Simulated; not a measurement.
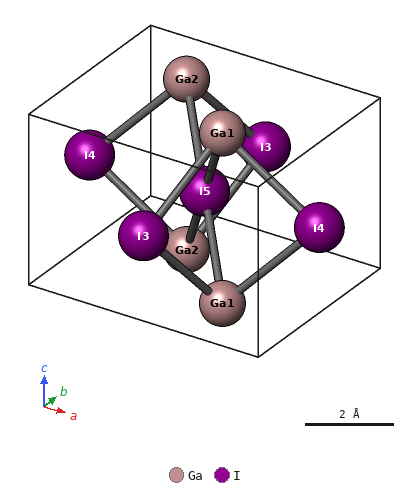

*The input geometry (ball-and-stick view of the cell of the calculation, seen slightly off an axis; atoms are numbered from 1 in the order of the input).*

Near neighbours in the crystal (not all of them lie inside the picture): Ga has 6 I at 3.10 Å; I has 4 Ga at 3.10 Å.

**Run report: Ga2I3, geometry relaxation (part 1 of 2)**

System: Ga2I3 (P6/mmm, 5 atoms in the cell).
Method: DFT, PBEsol, plane waves, PAW, no spin polarisation.

The structure was built on a prototype by a generator; it need not be a known phase. Figures and captions count atoms from 1; the log counts them from 0 in places.

**The input**
```yaml
crystal:
  lattice:
    - [8.1639709307, 0.0, 0.0]
    - [-4.0819854654, 7.0702062218, 0.0]
    - [0.0, 0.0, 4.039958968]
  atoms:
    - { symbol: Ga, position: [0.6666666667, 0.3333333333, 0.0] }
    - { symbol: Ga, position: [0.3333333333, 0.6666666667, 0.0] }
    - { symbol: I, position: [0.5, 0.0, 0.5] }
    - { symbol: I, position: [0.0, 0.5, 0.5] }
    - { symbol: I, position: [0.5, 0.5, 0.5] }
kpoints:
  mp_grid: { grid: [6, 6, 10] }
hamiltonian:
  xc: pbesol
scf:
  occupations: { method: gaussian, width: 0.1 }
output:
  forces: true
  eigenvalues: true
  stress: true
relax:
  adjacent_minimum: "off"
  f_tol: 0.01
  max_steps: 80
  cell: { stress_tol: 0.05 }
```

Run on 1 thread of AMD EPYC (Zen 3), 128 GiB of memory available, shared host.

Command:
```bash
dft run input.yaml --threads 1 --pin off --max-ram 2560MiB --backend cpu --events-out ev --progress --plain --runs-dir out
```

**What the program printed**
```
Engine: dft, x86_64-unknown-linux-gnu
Pseudopotentials: kind: paw
Pseudopotential: Ga, paw, valence charge 13, recommended cutoff 420 eV (normal), Ga.paw
Pseudopotential: I, paw, valence charge 17, recommended cutoff 420 eV (normal), I.paw
Functional definition: PBEsol
  exchange = pbesol_x
  correlation = pbesol_c
Crystal: 5 atoms, lattice volume = 233.190 Å³
Basis set: ecut = 420 eV, 4591 PW (Γ), exchange–correlation on 120×120×60 points (8 copies of the dense FFT grid, shifted against one another)
Bands: 47, of which v1, the nominal top of the filled ones, is band 39 counted from 1 (38 counted from 0)
Symmetry: 24 space group operations
Space group: P6/mmm (ITA 191), of the structure as read, at distance tolerance 6.2e-5 Å
k-points: 42 of 360
Non-local potential: Ga, projectors of the file, l = 0: 2, l = 1: 2, l = 2: 3, l = 3: 1
Non-local potential: I, projectors of the file, l = 0: 2, l = 1: 2, l = 2: 2, l = 3: 2
PAW form: soft (Blöchl's): semilocal exchange-correlation on the pseudo side does not see the compensation charge
PAW frozen core: Ga, regenerated for the run's functional, and the local potential with it (the file was generated under x = pbe(κ = 0.804, μ = 0.2195149727645171), c = pbe(β = 0.06672455060314922))
PAW frozen core: I, regenerated for the run's functional, and the local potential with it (the file was generated under x = pbe(κ = 0.804, μ = 0.2195149727645171), c = pbe(β = 0.06672455060314922))
PAW one-centre angular grid: Ga, 590 points (default); XC on 64 Gauss nodes
PAW one-centre angular grid: I, 590 points (default); XC on 64 Gauss nodes
Initial density: superposition of atomic densities (neutral atoms: chi_scale 0, normalization atom), corrected by the library's trained network
Initial wavefunctions: pseudopotential atomic-orbital guess
Functional: x = pbesol(κ = 0.804, μ = 0.12345679012345678), c = pbesol(β = 0.046)
SCF iter   1: F=—  HF=-29784.397835 eV  |F-HF|=—  |Δ(HF+E_count)|=         —  Δρ=2.99e-3  dr2=2.75e-2  ethr=1.77e-3  ⟨swp⟩=8.2  Hψ=8269  notcnv=0  defer=1
preconditioner: auto → LDOS  [insulator: Δε(μ)=0.139 eV  Ē_g=13.084 eV  σ=0.100 eV  W_gap=0.60  n_scr=44 (ndim 8)  ℏωp=16.7 eV  f_vac=0.319  D(μ)=2.35/eV (n_scr^D=6)  ε∞_Penn≈2.6  β→1.0]
SCF iter   2: F=—  HF=-29784.395674 eV  |F-HF|=—  |Δ(HF+E_count)|=   2.16e-3  Δρ=1.23e-3  dr2=3.61e-3  ethr=3.57e-5  ⟨swp⟩=2.2  Hψ=3516  notcnv=0  defer=83
SCF iter   3: F=—  HF=-29784.394298 eV  |F-HF|=—  |Δ(HF+E_count)|=   1.38e-3  Δρ=1.15e-3  dr2=1.44e-3  ethr=4.69e-6  ⟨swp⟩=2.0  Hψ=2863  notcnv=0  defer=83
SCF iter   4: F=—  HF=-29784.392924 eV  |F-HF|=—  |Δ(HF+E_count)|=   1.37e-3  Δρ=3.76e-4  dr2=1.75e-4  ethr=1.87e-6  ⟨swp⟩=2.0  Hψ=2736  notcnv=0  defer=83
SCF iter   5: F=—  HF=-29784.392789 eV  |F-HF|=—  |Δ(HF+E_count)|=   1.35e-4  Δρ=9.94e-5  dr2=1.18e-5  ethr=2.27e-7  ⟨swp⟩=2.0  Hψ=2828  notcnv=0  defer=83
SCF iter   6: F=—  HF=-29784.392828 eV  |F-HF|=—  |Δ(HF+E_count)|=   3.91e-5  Δρ=2.57e-5  dr2=1.51e-6  ethr=1.54e-8  ⟨swp⟩=2.8  Hψ=3693  notcnv=0  defer=83
SCF iter   7: F=-29784.392827 eV  HF=-29784.392827 eV  |F-HF|=9.99e-9  |Δ(HF+E_count)|=   7.09e-7  Δρ=3.47e-6  dr2=2.56e-8  ethr=1.30e-10  ⟨swp⟩=11.2  Hψ=10191  notcnv=0
SCF 1 converged in 7 iterations: F = -29784.392827 eV  dr2 = 2.56e-8
  greatest PAW one-centre occupation: 0.999 electrons in one spin orbital (limit 2), on the I atom at site 2 (counted from 0), in its partial waves of l = 2
relax step   1: F+E_penalty+E_count = -29784.39282723 eV  Δ(F+E_penalty+E_count) = +0.000e0 eV  max|allowed force component| = 3.701e-17 eV/Å  Δτ_max = 0.0000 Å  P = -1.171 GPa  Ω = 233.190 Å³  (7 SCF iters, dr2 threshold 1.00e-7 eV, accepted)
Crystal: 5 atoms, lattice volume = 223.647 Å³
Basis set: ecut = 420 eV, 4363 PW (Γ), exchange–correlation on 120×120×60 points (8 copies of the dense FFT grid, shifted against one another)
Initial density: handed on by an earlier stage of this run
Initial wavefunctions: those handed on with the density
iter 1 solved again at ethr=1.92e-5 eV; its pass at ethr=3.10e-3 eV (dr2=1.48e-2 eV) is discarded
SCF iter   1: F=—  HF=-29784.472800 eV  |F-HF|=—  |Δ(HF+E_count)|=         —  Δρ=1.52e-3  dr2=1.45e-2  ethr=1.92e-5  ⟨swp⟩=2.1  Hψ=10624  notcnv=0
preconditioner: auto → LDOS  [metal: Δε(μ)=0.016 eV  Ē_g=13.293 eV  σ=0.100 eV  W_gap=0.09  n_scr=44 (ndim 8)  ℏωp=17.0 eV  f_vac=0.313  D(μ)=2.46/eV (n_scr^D=6)  β→1.0]
SCF iter   2: F=—  HF=-29784.467555 eV  |F-HF|=—  |Δ(HF+E_count)|=   5.25e-3  Δρ=1.17e-3  dr2=1.44e-3  ethr=1.88e-5  ⟨swp⟩=2.0  Hψ=3098  notcnv=0
SCF iter   3: F=—  HF=-29784.467792 eV  |F-HF|=—  |Δ(HF+E_count)|=   2.38e-4  Δρ=4.52e-4  dr2=7.79e-4  ethr=1.87e-6  ⟨swp⟩=2.0  Hψ=2926  notcnv=0
SCF iter   4: F=—  HF=-29784.467258 eV  |F-HF|=—  |Δ(HF+E_count)|=   5.34e-4  Δρ=3.20e-4  dr2=9.22e-5  ethr=1.01e-6  ⟨swp⟩=2.0  Hψ=2954  notcnv=0
SCF iter   5: F=—  HF=-29784.467252 eV  |F-HF|=—  |Δ(HF+E_count)|=   5.74e-6  Δρ=4.80e-5  dr2=2.36e-6  ethr=1.20e-7  ⟨swp⟩=2.0  Hψ=2919  notcnv=0
SCF iter   6: F=-29784.467252 eV  HF=-29784.467252 eV  |F-HF|=1.77e-8  |Δ(HF+E_count)|=   3.20e-7  Δρ=8.58e-6  dr2=8.48e-8  ethr=6.49e-10  ⟨swp⟩=9.4  Hψ=9393  notcnv=0
SCF 2 converged in 6 iterations: F = -29784.467252 eV  dr2 = 8.48e-8
  greatest PAW one-centre occupation: 0.999 electrons in one spin orbital (limit 2), on the I atom at site 4 (counted from 0), in its partial waves of l = 2
relax step   2: F+E_penalty+E_count = -29784.46725206 eV  Δ(F+E_penalty+E_count) = -7.442e-2 eV  max|allowed force component| = 4.533e-17 eV/Å  Δτ_max = 0.0000 Å  P = -0.365 GPa  Ω = 223.647 Å³  energy of the carried Pulay correction = +1.047e-3 eV  (6 SCF iters, dr2 threshold 5.00e-7 eV, accepted)
Crystal: 5 atoms, lattice volume = 219.171 Å³
Basis set: ecut = 420 eV, 4303 PW (Γ), exchange–correlation on 120×120×60 points (8 copies of the dense FFT grid, shifted against one another)
iter 1 solved again at ethr=3.95e-6 eV; its pass at ethr=3.10e-3 eV (dr2=3.04e-3 eV) is discarded
SCF iter   1: F=—  HF=-29784.473749 eV  |F-HF|=—  |Δ(HF+E_count)|=         —  Δρ=6.79e-4  dr2=3.09e-3  ethr=3.95e-6  ⟨swp⟩=2.1  Hψ=10178  notcnv=0
preconditioner: auto → LDOS  [metal: Δε(μ)=0.015 eV  Ē_g=13.317 eV  σ=0.100 eV  W_gap=0.09  n_scr=44 (ndim 8)  ℏωp=17.2 eV  f_vac=0.312  D(μ)=2.39/eV (n_scr^D=6)  β→1.0]
SCF iter   2: F=—  HF=-29784.472627 eV  |F-HF|=—  |Δ(HF+E_count)|=   1.12e-3  Δρ=5.65e-4  dr2=3.19e-4  ethr=3.95e-6  ⟨swp⟩=2.0  Hψ=2963  notcnv=0
SCF iter   3: F=—  HF=-29784.472715 eV  |F-HF|=—  |Δ(HF+E_count)|=   8.88e-5  Δρ=2.22e-4  dr2=1.77e-4  ethr=4.15e-7  ⟨swp⟩=2.0  Hψ=2931  notcnv=0
SCF iter   4: F=—  HF=-29784.472588 eV  |F-HF|=—  |Δ(HF+E_count)|=   1.28e-4  Δρ=1.46e-4  dr2=1.89e-5  ethr=2.30e-7  ⟨swp⟩=2.0  Hψ=2948  notcnv=0
SCF iter   5: F=-29784.472579 eV  HF=-29784.472579 eV  |F-HF|=1.59e-7  |Δ(HF+E_count)|=   8.96e-6  Δρ=2.06e-5  dr2=4.34e-7  ethr=6.38e-10  ⟨swp⟩=7.1  Hψ=10529  notcnv=0
SCF 3 converged in 5 iterations: F = -29784.472579 eV  dr2 = 4.34e-7
relax step   3: F+E_penalty+E_count = -29784.47257861 eV  Δ(F+E_penalty+E_count) = -5.327e-3 eV  max|allowed force component| = 2.776e-17 eV/Å  Δτ_max = 0.0000 Å  P = +0.029 GPa  Ω = 219.171 Å³  energy of the carried Pulay correction = +1.551e-3 eV  (5 SCF iters, dr2 threshold 4.92e-7 eV, accepted)
Crystal: 5 atoms, lattice volume = 219.329 Å³
iter 1 solved again at ethr=1.34e-8 eV; its pass at ethr=3.10e-3 eV (dr2=1.03e-5 eV) is discarded
SCF iter   1: F=—  HF=-29784.472740 eV  |F-HF|=—  |Δ(HF+E_count)|=         —  Δρ=6.03e-5  dr2=9.65e-6  ethr=1.34e-8  ⟨swp⟩=3.9  Hψ=10247  notcnv=0
preconditioner: auto → LDOS  [metal: Δε(μ)=0.016 eV  Ē_g=13.288 eV  σ=0.100 eV  W_gap=0.09  n_scr=44 (ndim 8)  ℏωp=17.2 eV  f_vac=0.312  D(μ)=2.31/eV (n_scr^D=6)  β→1.0]
SCF iter   2: F=—  HF=-29784.472739 eV  |F-HF|=—  |Δ(HF+E_count)|=   1.09e-6  Δρ=2.86e-5  dr2=8.12e-7  ethr=1.25e-8  ⟨swp⟩=2.0  Hψ=2964  notcnv=0
SCF iter   3: F=—  HF=-29784.472739 eV  |F-HF|=—  |Δ(HF+E_count)|=   1.80e-8  Δρ=1.10e-5  dr2=3.76e-7  ethr=1.05e-9  ⟨swp⟩=2.8  Hψ=3824  notcnv=0
SCF iter   4: F=—  HF=-29784.472739 eV  |F-HF|=—  |Δ(HF+E_count)|=   2.64e-7  Δρ=4.04e-6  dr2=8.27e-8  ethr=4.88e-10  ⟨swp⟩=2.0  Hψ=2907  notcnv=0
SCF iter   5: F=-29784.472739 eV  HF=-29784.472739 eV  |F-HF|=1.50e-8  |Δ(HF+E_count)|=   2.96e-8  Δρ=1.52e-6  dr2=8.93e-9  ethr=3.37e-11  ⟨swp⟩=7.3  Hψ=8420  notcnv=0
SCF 4 converged in 5 iterations: F = -29784.472739 eV  dr2 = 8.93e-9
relax step   4: F+E_penalty+E_count = -29784.47273877 eV  Δ(F+E_penalty+E_count) = -1.602e-4 eV  max|allowed force component| = 4.348e-17 eV/Å  Δτ_max = 0.0000 Å  P = -0.002 GPa  Ω = 219.329 Å³  energy of the carried Pulay correction = +1.532e-3 eV  (5 SCF iters, dr2 threshold 2.60e-8 eV, accepted)
Basis set: ecut = 420 eV, 4303 PW (Γ), exchange–correlation on 120×120×54 points (8 copies of the dense FFT grid, shifted against one another)
Initial wavefunctions: pseudopotential atomic-orbital guess (no wavefunctions were taken with the density)
iter 1 solved again at ethr=4.78e-7 eV; its pass at ethr=3.10e-3 eV (dr2=3.68e-4 eV) is discarded
SCF iter   1: F=—  HF=-29784.471051 eV  |F-HF|=—  |Δ(HF+E_count)|=         —  Δρ=5.07e-5  dr2=1.41e-6  ethr=4.78e-7  ⟨swp⟩=3.1  Hψ=13357  notcnv=0
preconditioner: auto → LDOS  [metal: Δε(μ)=0.016 eV  Ē_g=13.289 eV  σ=0.100 eV  W_gap=0.09  n_scr=44 (ndim 8)  ℏωp=17.2 eV  f_vac=0.311  D(μ)=2.31/eV (n_scr^D=6)  β→1.0]
SCF iter   2: F=—  HF=-29784.471131 eV  |F-HF|=—  |Δ(HF+E_count)|=   8.07e-5  Δρ=2.74e-5  dr2=8.33e-7  ethr=1.83e-9  ⟨swp⟩=2.1  Hψ=3602  notcnv=0
SCF iter   3: F=—  HF=-29784.471131 eV  |F-HF|=—  |Δ(HF+E_count)|=   8.43e-7  Δρ=1.63e-5  dr2=3.53e-7  ethr=1.08e-9  ⟨swp⟩=3.0  Hψ=3930  notcnv=0
SCF iter   4: F=—  HF=-29784.471130 eV  |F-HF|=—  |Δ(HF+E_count)|=   3.87e-7  Δρ=4.82e-6  dr2=3.61e-8  ethr=4.59e-10  ⟨swp⟩=2.0  Hψ=2900  notcnv=0
SCF iter   5: F=—  HF=-29784.471130 eV  |F-HF|=—  |Δ(HF+E_count)|=   4.19e-8  Δρ=7.63e-7  dr2=1.82e-9  ethr=4.69e-11  ⟨swp⟩=2.0  Hψ=2922  notcnv=0
SCF iter   6: F=—  HF=-29784.471130 eV  |F-HF|=—  |Δ(HF+E_count)|=   1.44e-9  Δρ=1.50e-7  dr2=5.67e-11  ethr=2.37e-12  ⟨swp⟩=2.0  Hψ=2943  notcnv=0
SCF iter   7: F=-29784.471130 eV  HF=-29784.471130 eV  |F-HF|=7.28e-12  |Δ(HF+E_count)|=  2.91e-11  Δρ=4.65e-8  dr2=2.95e-12  ethr=1.00e-12  ⟨swp⟩=7.5  Hψ=7731  notcnv=0
SCF 5 converged in 7 iterations: F = -29784.471130 eV  dr2 = 2.95e-12
relax step   5: F+E_penalty+E_count = -29784.47113022 eV  Δ(F+E_penalty+E_count) = +1.609e-3 eV  max|allowed force component| = 2.961e-17 eV/Å  Δτ_max = 0.0000 Å  P = -0.001 GPa  Ω = 219.329 Å³  stress off target by 8.58e-3 GPa  SCF on the basis re-selected at this cell (its energy is not comparable with the rows above)  (7 SCF iters)
```

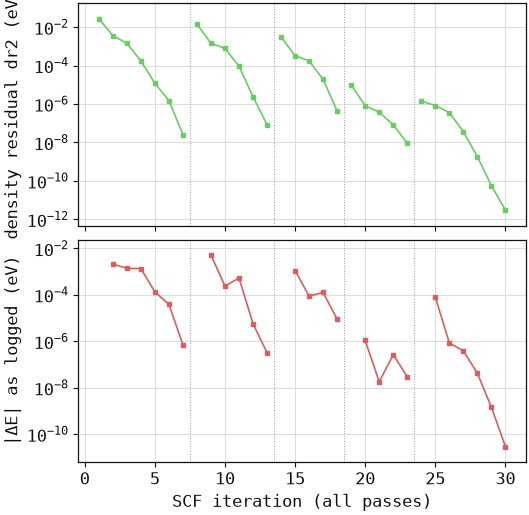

*Convergence of the self-consistent field: density residual dr2 and size of the energy change against the SCF iteration. The dotted lines part the SCF passes of the relaxation: geometry steps, rejected trials and re-solves on a re-selected basis.*

The 5 passes take 5 to 7 iterations each, 30 in all.

The run behind this (5 atoms in its input) needed 89 s (wall time) on one thread of AMD EPYC 7R43 (Zen 3). The machine was shared with other jobs. The program was a development build.
